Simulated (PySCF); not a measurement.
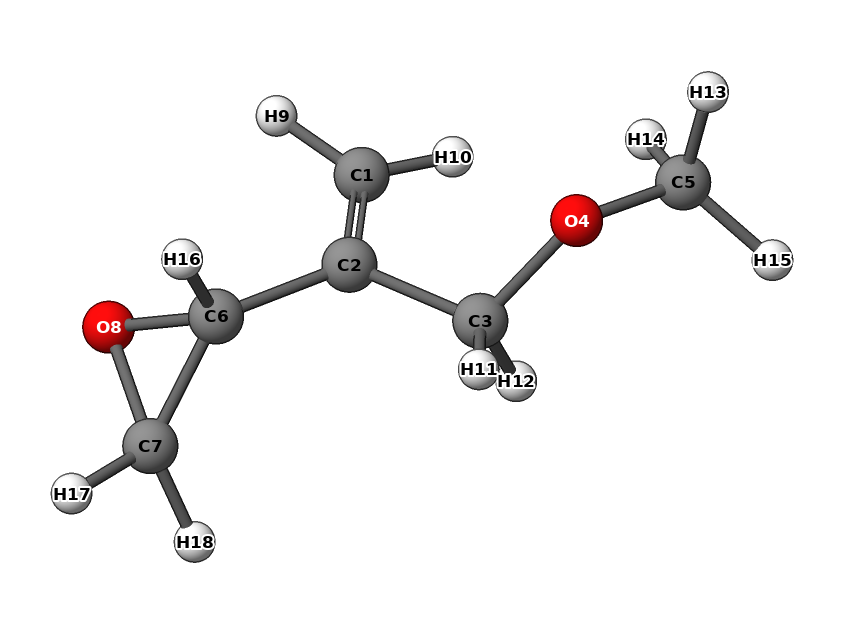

The questions are on isotropic NMR shieldings of the H atoms. Geometry: a frame of a GFN2-xTB molecular-dynamics simulation, not a minimum. Level of theory: GIAO PBE0/pcSseg-1 NMR shielding, non-relativistic, gas phase (PySCF 2.14.0).

Which H atom is the most shielded (lowest chemical shift)?

H11 (27.63 ppm).

Which H atom is the least shielded (highest chemical shift)?

H10 (25.65 ppm).

How wide is the range of H shifts?

1.98 ppm.

List the isotropic NMR shieldings of the H atoms.

```csv
atom,σ (ppm)
H9,25.69
H10,25.65
H11,27.63
H12,27.08
H13,26.00
H14,27.31
H15,26.01
H16,26.90
H17,27.26
H18,27.42
```

The PBE0/pcSseg-1 NMR shielding run behind this (18 atoms in its input) took 61 s of wall time on one thread (processor not recorded).
